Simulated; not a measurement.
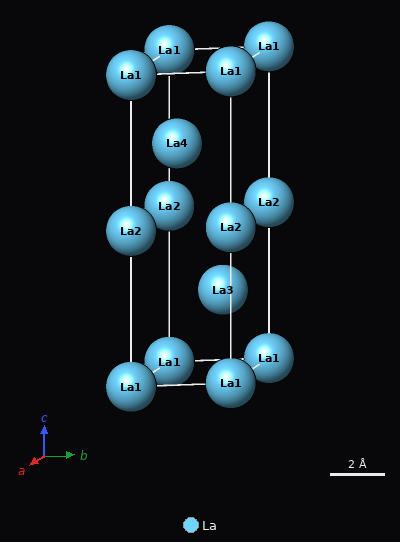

Figure 1. The structure as given in the input (spheres-only view of the cell of the calculation, seen slightly off an axis; atoms are numbered from 1 in the order of the input).

## La: single-point calculation

The run: single-point calculation of La (P6₃/mmc, 4 atoms in the cell). Method and program: DFT PBE, spin-orbit coupling, plane waves, PAW.

It belongs to a series of runs on one base structure; here: spin-orbit coupling: topological invariants. Figures and captions count atoms from 1; the log counts them from 0 in places.

### Output
```
La: projections on atomic orbitals take those of the free atom [Kr 4d10] 4f0 5s2 5p6 5d1 6s2, of charge +0.00 (hamiltonian.pseudopotentials.projection_atoms); the dataset's partial waves leave at most 8.5e-6 of an orbital's norm unspanned inside its sphere
band count auto-derived: 66 (N_el = 44.0; filled up to band 44; 54 without output.topological_invariants, output.pair_interaction, output.eigenstates.de_dk, output.active_space.bands or, under a hybrid functional, output.transmission)
Engine: dft, x86_64-unknown-linux-gnu
Pseudopotentials: kind: paw_fr
Pseudopotential: La, paw_fr, valence charge 11, recommended cutoff 420 eV (normal), La.paw#standard-fr
Functional definition: PBE
  parameter kappa = 0.804
  parameter beta = 0.06672455060314922
  exchange = pbe_x(kappa = kappa, mu = beta*pi^2/3)
  correlation = pbe_c(beta = beta)
non-collinear run that drives no moment, with spin-orbit: no starting moment large enough to seed its density (crystal.atoms[].spin), no starting occupations that ask for one, no magnetisation constraint and no magnetic field, so the semilocal B_xc is pinned to zero
Crystal: 4 atoms, lattice volume = 149.305 Å³
Basis set: ecut = 420 eV, 2909 PW (Γ), exchange–correlation on 54×54×180 points (8 copies of the dense FFT grid, shifted against one another)
Bands: 66, of which v1, the nominal top of the filled ones, is band 44 counted from 1 (43 counted from 0)
Symmetry: 24 space group operations + 24 with time reversal
Magnetic group: BNS 194.264 (UNI 1494), of the structure as read, at distance tolerance 5.3e-5 Å
k-points: 14 of 72
Projection manifold: j_resolved (fully-relativistic pseudo-atomic orbitals)
Non-local potential: La, projectors of the file, l = 0: 3, l = 1: 4, l = 2: 4, l = 3: 6
PAW form: soft (Blöchl's): semilocal exchange-correlation on the pseudo side does not see the compensation charge
PAW one-centre angular grid: La, 590 points (default); XC on 64 Gauss nodes
Initial density: superposition of atomic densities (chi_scale 0.1, normalization cell)
Initial wavefunctions: pseudopotential atomic-orbital guess
Functional: x = pbe(κ = 0.804, μ = 0.2195149727645171), c = pbe(β = 0.06672455060314922)
SCF iter   1: F=—  HF=-25022.000433 eV  |F-HF|=—  |Δ(HF+E_count)|=         —  Δρ=2.15e-2  dr2=7.90e-1  dr2_m=0.00e0 (ungated)  ethr=3.10e-3  |M|=0.00e0 ∫|m|=0.00e0 μB  |m|>n=0.0e0 m-floor=0.0e0 τ_xc=0.0e0  β_m=0.30  ⟨swp⟩=6.7  Hψ=2901  notcnv=0  defer=10
preconditioner: auto → Kerker (q_TF=auto, 2.226 Å⁻¹)  [metal: Δε(μ)=0.059 eV  Ē_g=12.582 eV  σ=0.050 eV  W_gap=0.48  n_scr=38 (ndim 8)  ℏωp=18.2 eV  f_vac=0.000  D(μ)=5.40/eV (n_scr^D=50)]
spin=Noncollinear: Kerker preconditioning applied to the charge; magnetization (m_x, m_y, m_z) channels mix plain (no charge-response kernel on spin).
SCF iter   2: F=—  HF=-25021.847904 eV  |F-HF|=—  |Δ(HF+E_count)|=   1.53e-1  Δρ=1.55e-2  dr2=4.24e-1  dr2_m=0.00e0 (ungated)  ethr=1.79e-3  |M|=0.00e0 ∫|m|=0.00e0 μB  |m|>n=0.0e0 m-floor=0.0e0 τ_xc=0.0e0  β_m=0.65  ⟨swp⟩=2.4  Hψ=582  notcnv=0  defer=216
SCF iter   3: F=—  HF=-25021.668257 eV  |F-HF|=—  |Δ(HF+E_count)|=   1.80e-1  Δρ=1.75e-3  dr2=4.05e-3  dr2_m=0.00e0 (ungated)  ethr=9.64e-4  |M|=0.00e0 ∫|m|=0.00e0 μB  |m|>n=0.0e0 m-floor=0.0e0 τ_xc=0.0e0  β_m=0.82  ⟨swp⟩=4.1  Hψ=841  notcnv=0  defer=218
SCF iter   4: F=—  HF=-25021.670212 eV  |F-HF|=—  |Δ(HF+E_count)|=   1.95e-3  Δρ=9.33e-4  dr2=1.85e-3  dr2_m=0.00e0 (ungated)  ethr=9.21e-6  |M|=0.00e0 ∫|m|=0.00e0 μB  |m|>n=0.0e0 m-floor=0.0e0 τ_xc=0.0e0  β_m=0.87  ⟨swp⟩=3.0  Hψ=741  notcnv=0  defer=218
SCF iter   5: F=—  HF=-25021.669652 eV  |F-HF|=—  |Δ(HF+E_count)|=   5.60e-4  Δρ=1.52e-4  dr2=5.94e-5  dr2_m=0.00e0 (ungated)  ethr=4.20e-6  |M|=0.00e0 ∫|m|=0.00e0 μB  |m|>n=0.0e0 m-floor=0.0e0 τ_xc=0.0e0  β_m=0.94  ⟨swp⟩=2.6  Hψ=660  notcnv=0  defer=218
SCF iter   6: F=—  HF=-25021.669564 eV  |F-HF|=—  |Δ(HF+E_count)|=   8.79e-5  Δρ=4.92e-5  dr2=1.29e-5  dr2_m=0.00e0 (ungated)  ethr=1.35e-7  |M|=0.00e0 ∫|m|=0.00e0 μB  |m|>n=0.0e0 m-floor=0.0e0 τ_xc=0.0e0  β_m=0.86  ⟨swp⟩=2.3  Hψ=726  notcnv=0  defer=218
SCF iter   7: F=—  HF=-25021.669563 eV  |F-HF|=—  |Δ(HF+E_count)|=   1.45e-6  Δρ=1.34e-5  dr2=3.16e-7  dr2_m=0.00e0 (ungated)  ethr=2.93e-8  |M|=0.00e0 ∫|m|=0.00e0 μB  |m|>n=0.0e0 m-floor=0.0e0 τ_xc=0.0e0  β_m=0.93  ⟨swp⟩=1.9  Hψ=458  notcnv=0  defer=218
SCF iter   8: F=-25021.669563 eV  HF=-25021.669563 eV  |F-HF|=4.28e-9  |Δ(HF+E_count)|=   4.62e-8  Δρ=2.40e-6  dr2=1.20e-8  dr2_m=0.00e0 (ungated)  ethr=2.27e-10  |M|=0.00e0 ∫|m|=0.00e0 μB  |m|>n=0.0e0 m-floor=0.0e0 τ_xc=0.0e0  ⟨swp⟩=27.8  Hψ=4058  notcnv=0
Converged-ψ floor refinement (derivative, response, wavefunction or occupation consumer): ⟨swp⟩=14.1  Hψ=6944  notcnv=0
SCF 1 converged in 8 iterations: F = -25021.669563 eV  dr2 = 1.20e-8
  greatest PAW one-centre occupation: 0.974 electrons in one spin orbital (limit 2), on the La atom at site 3 (counted from 0), in its partial waves of l = 0
NSCF: frozen V_eff on 12 k-points
SCF converged after 8 iterations
Magnetization: |M| = 0.0000 μB,  M = (+0.0000, +0.0000, +0.0000) μB
Absolute magnetization: 0.0000 μB (∫|m|)
  site 0: m = (+0.0000, +0.0000, +0.0000) μB, |m| = 0.0000 μB  (R = 1.54 Å)
  site 1: m = (+0.0000, +0.0000, +0.0000) μB, |m| = 0.0000 μB  (R = 1.54 Å)
  site 2: m = (+0.0000, +0.0000, +0.0000) μB, |m| = 0.0000 μB  (R = 1.54 Å)
  site 3: m = (+0.0000, +0.0000, +0.0000) μB, |m| = 0.0000 μB  (R = 1.54 Å)
Free energy (F): -25021.669563 eV
Harris-Foulkes:  -25021.669563 eV  (|F-HF|=4.28e-9)
Internal energy: -25021.661335 eV  (E = F + TS)
E sigma→0 (E₀):  -25021.665449 eV
Entropy (-TS):   -0.008228 eV (-2.057 meV/atom)
Fermi energy:    11.020678 eV
--- Per-component energies (eV) ---
  E_band       = -186.137382
  E_kinetic    = 771.477227
  E_local      = -1344.747456  (includes V_loc(G=0)·N_el)
  E_nonlocal   = 377.597973
  E_hartree    = 425.415674
  E_xc         = -556.625342
  E_vxc        = -589.297037  (∫ρ·V_xc dr)
  E_paw        = -21683.307809  (= ΣΔE_a)
  E_vpaw       = -251.996817  (= ΣTr[D̂ρ^β])
  E_aug_tail   = -0.000001  (compensation charges beyond the density's cutoff)
  E_ewald      = -3011.471600
  E_smearing   = -0.008228  (= −TS)
  E_closure    = -0.000000  (closes the sum)
  Σ components = -25021.669563   (vs F -25021.669563, Δ=0.00e0)
--- Forces (eV/Å), atoms counted from 1 ---
  atom   1  La     0.00000000    -0.00000000     0.00000000
  atom   2  La     0.00000000     0.00000000     0.00000000
  atom   3  La     0.00000000    -0.00000000     0.00000000
  atom   4  La    -0.00000000     0.00000000     0.00000000
  max |Σ_I F_I| component: 2.31e-18 eV/Å
--- Stress (GPa, compression-positive) ---
        0.062280       0.000000       0.000000
        0.000000       0.062280       0.000000
        0.000000       0.000000       0.024014
  P = ⅓ Tr σ = 0.0495 GPa (0.495 kbar)
--- Band table (eV; the first three rows and the last of 14) ---
  k-point 0: bands = ["-21.8793", "-21.8793", "-21.7892", "-21.7892", "-21.7677", "-21.7677", "-21.6743", "-21.6743", "-7.2874", "-7.2874", "-6.9698", "-6.9698", "-6.9525", "-6.9525", "-6.6803", "-6.6803", "-5.0564", "-5.0564", "-4.6474", "-4.6474", "-4.6319", "-4.6319", "-4.3015", "-4.3015", "-4.2073", "-4.2073", "-4.1920", "-4.1920", "-4.0947", "-4.0947", "-4.0826", "-4.0826", "7.7570", "7.7570", "9.0799", "9.0799", "9.0923", "9.0923", "9.2275", "9.2275", "11.4587", "11.4587", "11.5809", "11.5809", "12.1629", "12.1629", "12.1923", "12.1923", "12.2110", "12.2110", "12.2544", "12.2544", "12.2870", "12.2870", "12.2936", "12.2936", "12.3640", "12.3640", "12.3827", "12.3827", "12.4394", "12.4394", "12.4763", "12.4763", "12.5073", "12.5073"]
  k-point 1: bands = ["-21.8505", "-21.8505", "-21.8505", "-21.8505", "-21.7048", "-21.7048", "-21.7048", "-21.7048", "-7.1875", "-7.1875", "-7.1875", "-7.1875", "-6.7577", "-6.7577", "-6.7577", "-6.7577", "-4.9466", "-4.9466", "-4.9466", "-4.9466", "-4.2722", "-4.2722", "-4.2722", "-4.2722", "-4.2629", "-4.2629", "-4.2629", "-4.2629", "-4.1256", "-4.1256", "-4.1256", "-4.1256", "8.2124", "8.2124", "8.2124", "8.2124", "9.2960", "9.2960", "9.2960", "9.2960", "11.7473", "11.7473", "11.7473", "11.7473", "12.1550", "12.1550", "12.1550", "12.1550", "12.2249", "12.2249", "12.2249", "12.2249", "12.3348", "12.3348", "12.3348", "12.3348", "12.4130", "12.4130", "12.4130", "12.4130", "12.4562", "12.4562", "12.4562", "12.4562", "12.4859", "12.4859"]
  k-point 2: bands = ["-21.8381", "-21.8381", "-21.7593", "-21.7593", "-21.7376", "-21.7376", "-21.6562", "-21.6562", "-7.2871", "-7.2871", "-7.0399", "-7.0399", "-7.0226", "-7.0226", "-6.7938", "-6.7938", "-5.0904", "-5.0904", "-4.7424", "-4.7424", "-4.7255", "-4.7255", "-4.4572", "-4.4572", "-4.3333", "-4.3333", "-4.3290", "-4.3290", "-4.3145", "-4.3145", "-4.1377", "-4.1377", "8.4318", "8.4318", "9.6051", "9.6051", "9.6429", "9.6429", "9.8381", "9.8381", "10.8674", "10.8674", "11.1459", "11.1459", "11.2862", "11.2862", "11.3672", "11.3672", "11.5914", "11.5914", "12.0187", "12.0187", "12.3550", "12.3550", "12.4273", "12.4273", "12.4497", "12.4497", "12.4790", "12.4790", "12.5159", "12.5159", "12.5582", "12.5582", "12.5670", "12.5670"]
  k-point 13: bands = ["-21.6520", "-21.6520", "-21.6520", "-21.6520", "-21.6301", "-21.6301", "-21.6301", "-21.6301", "-7.3001", "-7.3001", "-7.2861", "-7.2861", "-7.2838", "-7.2838", "-7.2651", "-7.2651", "-5.1697", "-5.1697", "-5.1694", "-5.1694", "-5.0162", "-5.0162", "-4.9856", "-4.9856", "-4.7574", "-4.7574", "-4.7055", "-4.7055", "-4.5868", "-4.5868", "-4.5697", "-4.5697", "9.8952", "9.8952", "9.9044", "9.9044", "10.5880", "10.5880", "10.6295", "10.6295", "10.8718", "10.8718", "10.8963", "10.8963", "10.9778", "10.9778", "11.0334", "11.0334", "11.7963", "11.7963", "11.8091", "11.8091", "11.8765", "11.8765", "11.8923", "11.8923", "12.4460", "12.4460", "12.4578", "12.4578", "12.5059", "12.5059", "12.5316", "12.5316", "12.5907", "12.5907"]
--- Löwdin populations: 4 sites ---
  site symbol       q [e]
     0     La     10.9924
     1     La     10.9924
     2     La     10.9788
     3     La     10.9788
  spilling = 0.001307 (of n_electrons = 44.000000)
--- Occupation matrices: 4 shells (Löwdin-built; ε = 2.00e-2, provisional) ---
  La0 f_4F: site group D3d (-3m)
  La0 f_4F spinor Tr n = 0.1297  λ = 0.004 0.004 0.004 0.004 0.004 0.004 0.010 0.010 0.011 0.011 0.012 0.012 0.020 0.020  [14× z3 0.14 (T1u 0.43) E1/2u(0.71)]
  La1 f_4F: site group D3d (-3m)
  La1 f_4F spinor Tr n = 0.1297  λ = 0.004 0.004 0.004 0.004 0.004 0.004 0.010 0.010 0.011 0.011 0.012 0.012 0.020 0.020  [14× z3 0.14 (T1u 0.43) E1/2u(0.71)]
  La2 f_4F: site group D3h (-6m2)
  La2 f_4F spinor Tr n = 0.1123  λ = 0.004 0.004 0.005 0.005 0.005 0.005 0.007 0.007 0.008 0.008 0.013 0.013 0.014 0.014  [14× z3 0.14 E1/2(0.43)]
  La3 f_4F: site group D3h (-6m2)
  La3 f_4F spinor Tr n = 0.1123  λ = 0.004 0.004 0.005 0.005 0.005 0.005 0.007 0.007 0.008 0.008 0.013 0.013 0.014 0.014  [14× z3 0.14 E1/2(0.43)]
  Tr n, λ and their labels are of the run-group-symmetrised matrices; stabiliser: 48 of 48 elements of G0×{1,Θ} (closed), max defect 1.2e-16 at τ = 4.2e-3
--- Topological invariants of the lowest 44 bands, as many as the electrons (of this functional, at the state reached) ---
  no Z2 indices: the filled and the empty bands are not found separated everywhere
  by the parities at the time-reversal-invariant momenta: Z2 = 1;(000), z4 = 1, if the filled and the empty bands are apart between them
  bands 44 and 45 are not found separated in these cells of the mesh, within one of each symmetry-equivalent set of those that the search began with, neighbours on one line: 10
    smallest gap kept 2.67e-4 eV, known to 1.1e-3 eV, at k = (0.2852, 0.3464, 0.5000) in reciprocal vectors, cells: 10
  unless the bands touch there, this mesh does not resolve the cell: use a denser kpoints.mp_grid, a higher basis.ecutwfc or a larger scf.n_extra_bands
  where that gap is no wider than the gaps at the run's k-points are known to, converge the SCF further (scf.convergence.dr2_threshold)
  smallest direct gap kept (no minimum is searched for): 2.67e-4 eV, known to 1.1e-3 eV, at k = (0.2852, 0.3464, 0.5000) in reciprocal vectors
  plane       ν
  k1 = 0      –   in a cell that reaches it, or an image of one, bands 44 and 45 are not found separated: smallest gap kept 9.75e-4 eV, known to 1.3e-3 eV, at k = (0.0000, 0.0156, 0.3320) in reciprocal vectors
  k1 = 1/2    0
  k2 = 0      –   in a cell that reaches it, or an image of one, bands 44 and 45 are not found separated: smallest gap kept 9.75e-4 eV, known to 1.3e-3 eV, at k = (0.0000, 0.0156, 0.3320) in reciprocal vectors
  k2 = 1/2    0
  k3 = 0      –   in a cell that reaches it, or an image of one, bands 44 and 45 are not found separated: smallest gap kept 2.67e-4 eV, known to 1.1e-3 eV, at k = (0.2852, 0.3464, 0.5000) in reciprocal vectors
  k3 = 1/2    –   in a cell that reaches it, or an image of one, bands 44 and 45 are not found separated: smallest gap kept 2.67e-4 eV, known to 1.1e-3 eV, at k = (0.2852, 0.3464, 0.5000) in reciprocal vectors
```

### File populations.tsv
```
# site	symbol	l	j	q
# orbitals = lowdin
# n_electrons = 44.000000
# spilling = 0.001307
# projection_atom_La: [Kr 4d10] 4f0 5s2 5p6 5d1 6s2
0	La	0_5S	0.5	1.923684
0	La	0_6S	0.5	0.643912
0	La	1_5P	0.5	1.970181
0	La	1_5P	1.5	3.917502
0	La	2_5D	1.5	0.944735
0	La	2_5D	2.5	1.462691
0	La	3_4F	2.5	0.059025
0	La	3_4F	3.5	0.070701
1	La	0_5S	0.5	1.923684
1	La	0_6S	0.5	0.643912
1	La	1_5P	0.5	1.970181
1	La	1_5P	1.5	3.917502
1	La	2_5D	1.5	0.944735
1	La	2_5D	2.5	1.462691
1	La	3_4F	2.5	0.059025
1	La	3_4F	3.5	0.070701
2	La	0_5S	0.5	1.924076
2	La	0_6S	0.5	0.654682
2	La	1_5P	0.5	1.972129
2	La	1_5P	1.5	3.922893
2	La	2_5D	1.5	0.944235
2	La	2_5D	2.5	1.448498
2	La	3_4F	2.5	0.051490
2	La	3_4F	3.5	0.060803
3	La	0_5S	0.5	1.924076
3	La	0_6S	0.5	0.654682
3	La	1_5P	0.5	1.972129
3	La	1_5P	1.5	3.922893
3	La	2_5D	1.5	0.944235
3	La	2_5D	2.5	1.448498
3	La	3_4F	2.5	0.051490
3	La	3_4F	3.5	0.060803
```

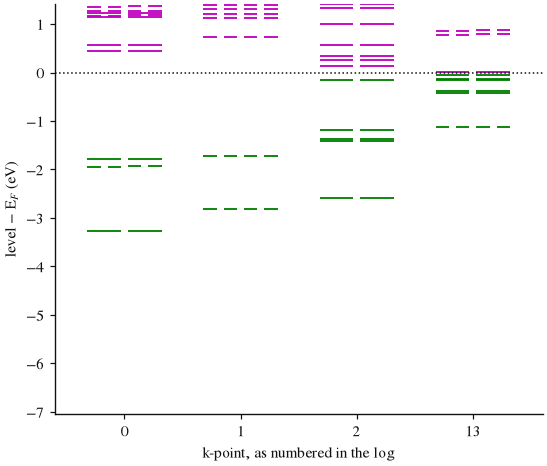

Figure 2. Kohn–Sham levels near the Fermi level (dotted) at the few k-points that the log prints; levels within 0.02 eV of each other stand side by side. The system is metallic on the full mesh.

This output came from the following input.

### The input
```yaml
crystal:
  lattice:
    - [3.7699997916, 0.0, 0.0]
    - [-1.8849998958, 3.2649155918, 0.0]
    - [0.0, 0.0, 12.1299993295]
  atoms:
    - { symbol: La, position: [0.0, 0.0, 0.0] }
    - { symbol: La, position: [0.0, 0.0, 0.5] }
    - { symbol: La, position: [0.3333333333, 0.6666666667, 0.25] }
    - { symbol: La, position: [0.6666666667, 0.3333333333, 0.75] }
basis:
  ecutwfc: 420
  ecutrho_ratio: 4
kpoints:
  mp_grid: { grid: [6, 6, 2] }
hamiltonian:
  xc: pbe
scf:
  occupations: { method: gaussian, width: 0.05 }
output:
  forces: true
  stress: true
  eigenvalues: true
  populations: true
  hubbard: { sites: [{ species: La, l: f }] }
  topological_invariants: true
magnetization:
  noncollinear: true
  spin_orbit: true
```

Launch command:
```bash
dft run input.yaml --threads 8 --pin off --max-ram 15360MiB --backend cpu --events-out ev --progress --plain --runs-dir out
```

### Key numbers

| quantity | value |
| --- | --- |
| outcome | converged |
| space group (tolerance 0.01 Å) | P6₃/mmc (194) |
| electrons treated | 44 |
| free energy | −25021.6696 eV |
| Fermi energy | 11.021 eV |
| gap on the k-point mesh | none (metallic) |
| net moment of the cell | 0.00 μB |
| integrated absolute moment | 0.00 μB |
| pressure | 0.05 GPa |
| largest force (length of the vector) | under 0.001 eV/Å |
| hardware | 8 threads of Intel Xeon (Granite Rapids), 32 GiB of memory available, shared host |
| wall time | 6.2 min (CPU time 42 min) |
| peak memory | 4.6 GiB |
